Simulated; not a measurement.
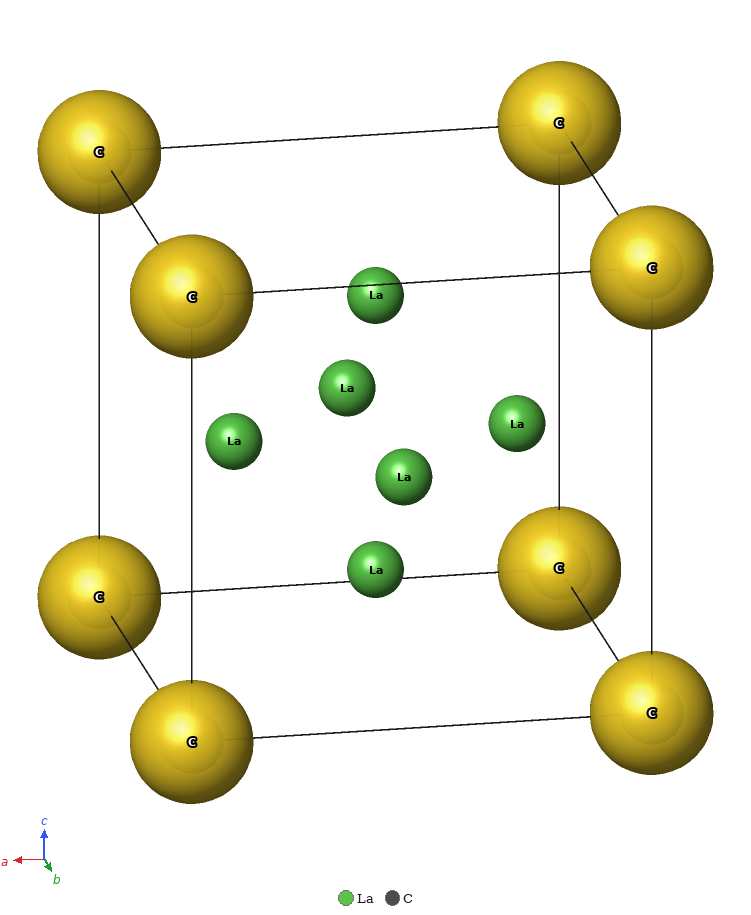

La6C. Isosurface of the electron localisation function at 0.8 (yellow), seen at an oblique angle. Core shells and regions of very low density are left out.

Space group Pm-3m; a structure generated by program, which may or may not match a known phase.

All numbers below come from an electronic-structure code, DFT PBE, scalar-relativistic, plane waves, PAW.

Core electrons are frozen (PAW), and the valence fields are smoothed inside the atomic spheres.

### Describe the localisation domains.

The surface consists of one region wrapped around C (its valence shell), counted in one cell of 7 atoms. Any copies at cell faces, edges or corners count once. Along the contacts the grid gives the following. La–La (2.98 Å): the ELF is about 0.15 at the midpoint (no localised pair shows between them).

The PBE single point behind this (7 atoms in its input) needed 7.5 min on one thread of Intel Xeon at 2.5 GHz (Skylake/Cascade Lake), with a peak memory of 1.4 GiB. The host was shared, and the program was a development build.
